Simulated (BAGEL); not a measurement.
# C2Si: levels of theory compared

Wanted: a comparison of 4 runs (B3LYP/6-31G*, B3LYP/def2-TZVP, PBE0/def2-TZVP, RI-MP2/def2-TZVP) of C2Si. 

The results are computed with BAGEL 1.2.2.

## Step 1: The system as given

C2Si has 3 atoms, charge 0, and is taken as a singlet. Geometry: relaxed at GFN2-xTB.

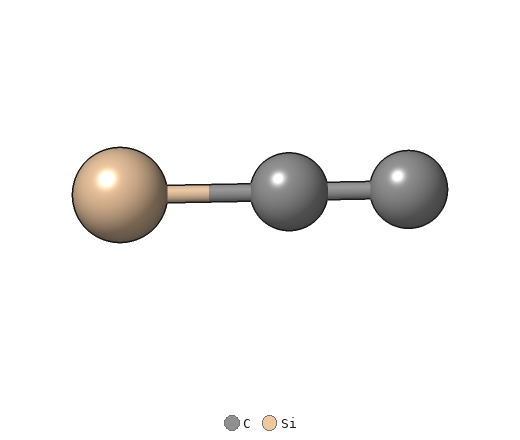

The structure, seen from a chosen angle (carbon grey, silicon light orange).

## Step 2: The energy at B3LYP/6-31G(d) (density fitting with qzvpp-jkfit, spherical functions) (run 1)

File input.json:

```json
{ "bagel" : [

{
  "title" : "molecule",
  "basis" : "6-31gs.json",
  "df_basis" : "qzvpp-jkfit",
  "angstrom" : true,
  "geometry" : [
    { "atom" : "C", "xyz" : [      -1.111830,       0.737510,      -0.522770 ] },
    { "atom" : "C", "xyz" : [      -0.135170,       0.089220,      -0.063600 ] },
    { "atom" : "Si", "xyz" : [       1.247000,      -0.826740,       0.586370 ] }
  ]
},

{
  "title" : "ks",
  "xc_func" : "b3lyp",
  "charge" : 0
},

{
  "title" : "print",
  "file" : "orbitals.molden",
  "orbitals" : true
}

]}
```

The basis set 6-31G* is read from a file made from the Basis Set Exchange's data (not shown).

On the command line:

```console
$ BAGEL_NUM_THREADS=1 BAGEL input.json > input.out
```

What it wrote:

```text
* using 1 threads per process

  ===============================================================
  ===============================================================

  *** Geometry ***

  { "atom" : "C", "xyz" : [     -2.101054,      1.393692,     -0.987892 ] },
  { "atom" : "C", "xyz" : [     -0.255434,      0.168601,     -0.120187 ] },
  { "atom" : "Si", "xyz" : [      2.356488,     -1.562312,      1.108079 ] },

  Number of auxiliary basis functions:      278

  Since a DF basis is specified, we compute 2- and 3-index integrals:
    o Being stored without compression. Storage requirement is 0.005 GB

  Number of basis functions:       46
  Number of electrons      :       26

    * METHOD: MOLECULE                             0.06

  *** Kohn-Sham DFT ***

    * Removing 3556 points whose weight is below 1.00e-10
    * Grid points: 41162

  === Nuclear Repulsion ===
    54.7130620633

       - DIIS with orbital gradients will be used.

  === KS iteration (b3lyp / 6-31gs.json) ===
      0       -353.01672347          0.15985685           0.06
      1       -352.41104431          0.18284694           0.05
      2       -356.30108294          0.17373663           0.04
      3       -363.30249003          0.08143997           0.04
      4       -362.17092280          0.09506267           0.04
      5       -365.39200808          0.02825294           0.04
      6       -365.43423867          0.02155648           0.04
      7       -365.49439670          0.01035005           0.04
      8       -365.51222245          0.00268170           0.04
      9       -365.51354882          0.00037941           0.04
     10       -365.51357773          0.00006893           0.04
     11       -365.51357871          0.00000925           0.04
     12       -365.51357875          0.00000341           0.04
     13       -365.51357875          0.00000145           0.04
     14       -365.51357875          0.00000060           0.04
     15       -365.51357875          0.00000010           0.04
     16       -365.51357875          0.00000001           0.04
    * SCF iteration converged.

    * Permanent dipole moment:
           (   -1.313111,     0.870825,    -0.617431) a.u.

    * METHOD: KS                                   0.83

    * METHOD: PRINT                                0.00

  ===============================================================
```

It took 1.1 s on 1 thread of Intel Xeon 6975P-C (Granite Rapids), shared host; peak memory 0.12 GiB.

## Step 3: A single-point energy at B3LYP/def2-TZVP (density fitting with qzvpp-jkfit) (run 2)

File job.json:

```json
{ "bagel" : [

{
  "title" : "molecule",
  "basis" : "def2-tzvp.json",
  "df_basis" : "qzvpp-jkfit",
  "angstrom" : true,
  "geometry" : [
    { "atom" : "C", "xyz" : [      -1.111830,       0.737510,      -0.522770 ] },
    { "atom" : "C", "xyz" : [      -0.135170,       0.089220,      -0.063600 ] },
    { "atom" : "Si", "xyz" : [       1.247000,      -0.826740,       0.586370 ] }
  ]
},

{
  "title" : "ks",
  "xc_func" : "b3lyp",
  "charge" : 0
},

{
  "title" : "print",
  "file" : "orbitals.molden",
  "orbitals" : true
}

]}
```

The basis set def2-TZVP is read from a file made from the Basis Set Exchange's data (not shown).

On the command line:

```console
$ BAGEL_NUM_THREADS=1 BAGEL job.json > job.out
```

What it wrote:

```text
* using 1 threads per process

  ===============================================================
  ===============================================================

  *** Geometry ***

  { "atom" : "C", "xyz" : [     -2.101054,      1.393692,     -0.987892 ] },
  { "atom" : "C", "xyz" : [     -0.255434,      0.168601,     -0.120187 ] },
  { "atom" : "Si", "xyz" : [      2.356488,     -1.562312,      1.108079 ] },

  Number of auxiliary basis functions:      278

  Since a DF basis is specified, we compute 2- and 3-index integrals:
    o Being stored without compression. Storage requirement is 0.022 GB

  Number of basis functions:       99
  Number of electrons      :       26

    * METHOD: MOLECULE                             0.07

  *** Kohn-Sham DFT ***

    * Removing 3556 points whose weight is below 1.00e-10
    * Grid points: 41162

  === Nuclear Repulsion ===
    54.7130620633

       - DIIS with orbital gradients will be used.

  === KS iteration (b3lyp / def2-tzvp.json) ===
      0       -314.60238809          0.15142346           0.12
      1       -243.00421328          0.21645324           0.10
      2       -262.71131835          0.15131758           0.09
      3       -356.76189018          0.11536229           0.09
      4       -363.55092598          0.06104997           0.09
      5       -364.85320933          0.04563549           0.09
      6       -365.39594470          0.02587113           0.09
      7       -365.49671799          0.01545065           0.09
      8       -365.56051479          0.00681943           0.09
      9       -365.57358731          0.00048944           0.09
     10       -365.57367029          0.00018043           0.09
     11       -365.57367959          0.00003272           0.09
     12       -365.57367993          0.00000855           0.09
     13       -365.57367995          0.00000563           0.09
     14       -365.57367996          0.00000048           0.12
     15       -365.57367996          0.00000012           0.14
     16       -365.57367996          0.00000002           0.12
     17       -365.57367996          0.00000001           0.09
     18       -365.57367996          0.00000001           0.09
    * SCF iteration converged.

    * Permanent dipole moment:
           (   -1.598228,     1.059861,    -0.751499) a.u.

    * METHOD: KS                                   2.05

    * METHOD: PRINT                                0.01

  ===============================================================
```

It took 2.3 s on 1 thread of Intel Xeon 6975P-C (Granite Rapids), shared host; peak memory 0.22 GiB.

Run 3 isn't shown in full; the table further down has it.

## Step 4: The energy at RI-MP2/def2-TZVP (density fitting with qzvpp-jkfit) (run 4)

File input.json:

```json
{ "bagel" : [

{
  "title" : "molecule",
  "basis" : "def2-tzvp.json",
  "df_basis" : "qzvpp-jkfit",
  "angstrom" : true,
  "geometry" : [
    { "atom" : "C", "xyz" : [      -1.111830,       0.737510,      -0.522770 ] },
    { "atom" : "C", "xyz" : [      -0.135170,       0.089220,      -0.063600 ] },
    { "atom" : "Si", "xyz" : [       1.247000,      -0.826740,       0.586370 ] }
  ]
},

{
  "title" : "hf"
},

{
  "title" : "mp2",
  "ncore" : 7
}

]}
```

The basis set def2-TZVP is read from a file made from the Basis Set Exchange's data (not shown).

On the command line:

```console
$ BAGEL_NUM_THREADS=1 BAGEL input.json > input.out
```

What it wrote:

```text
* using 1 threads per process

  ===============================================================
  ===============================================================

  *** Geometry ***

  { "atom" : "C", "xyz" : [     -2.101054,      1.393692,     -0.987892 ] },
  { "atom" : "C", "xyz" : [     -0.255434,      0.168601,     -0.120187 ] },
  { "atom" : "Si", "xyz" : [      2.356488,     -1.562312,      1.108079 ] },

  Number of auxiliary basis functions:      278

  Since a DF basis is specified, we compute 2- and 3-index integrals:
    o Being stored without compression. Storage requirement is 0.022 GB

  Number of basis functions:       99
  Number of electrons      :       26

    * METHOD: MOLECULE                             0.07

  *** RHF ***

  === Nuclear Repulsion ===
    54.7130620633

      * DIIS with orbital gradients will be used.

  === RHF iteration (def2-tzvp.json) ===
      0       -364.31785454          0.02241958           0.02
      1       -364.31867275          0.02580173           0.02
      2       -364.52122283          0.00233903           0.02
      3       -364.52444994          0.00102645           0.02
      4       -364.52490711          0.00034622           0.02
      5       -364.52497239          0.00009659           0.02
      6       -364.52497991          0.00002252           0.02
      7       -364.52498037          0.00000542           0.02
      8       -364.52498041          0.00000194           0.02
      9       -364.52498041          0.00000058           0.02
     10       -364.52498041          0.00000026           0.02
     11       -364.52498041          0.00000005           0.02
     12       -364.52498041          0.00000002           0.02
     13       -364.52498041          0.00000001           0.02
     14       -364.52498041          0.00000000           0.02
    * SCF iteration converged.

    * Permanent dipole moment:
           (   -1.724735,     1.143562,    -0.811003) a.u.

    * METHOD: HF                                   0.32

  *** RHF ***

  === Nuclear Repulsion ===
    54.7130620633

      * DIIS with orbital gradients will be used.

  === RHF iteration (def2-tzvp.json) ===
      0       -364.52498041          0.00000000           0.02
    * SCF iteration converged.

    * Permanent dipole moment:
           (   -1.724735,     1.143562,    -0.811003) a.u.

  === DF-MP2 calculation ===

    * freezing 7 orbitals
    * 3-index integral transformation done
    * assembly done

      MP2 correlation energy:   -0.3653607821      0.01

      MP2 total energy:       -364.8903411927

    * METHOD: MP2                                  0.05

  ===============================================================
```

It took 0.6 s on 1 thread of Intel Xeon 6975P-C (Granite Rapids), shared host.

## Step 5: Overview of the runs

```
run                                                                 level  frozen core orbitals  energy (Eh)  dipole moment (D)  HOMO energy (eV)  LUMO energy (eV)  wall time
  1  B3LYP/6-31G* (density fitting with qzvpp-jkfit, spherical functions)                     –  -365.513579               4.30             -7.07             -3.64      1.1 s
  2                    B3LYP/def2-TZVP (density fitting with qzvpp-jkfit)                     –  -365.573680               5.24             -7.41             -3.88      2.3 s
  3                     PBE0/def2-TZVP (density fitting with qzvpp-jkfit)                     –  -365.324575               5.21             -7.65             -3.74      2.2 s
  4                   RI-MP2/def2-TZVP (density fitting with qzvpp-jkfit)                     7  -364.890341                  –                 –                 –      0.6 s
```

## Step 6: What came out

| quantity | value |
| --- | --- |
| run 4: total energy | -364.89034 Eh |
| run 4: correlation energy (7 core orbitals frozen) | -365.4 mEh |

What this shows: Over runs 1, 2, 3 the dipole moment (its size) runs from 4.30 D (B3LYP/6-31G*) to 5.24 D (B3LYP/def2-TZVP). Over runs 1, 2, 3 the HOMO–LUMO gap runs from 3.43 eV (B3LYP/6-31G*) to 3.91 eV (PBE0/def2-TZVP). The two ends differ in method and basis. Totals of different functionals can't be ranked against each other. All runs together took 6.2 s, the longest 2.3 s.
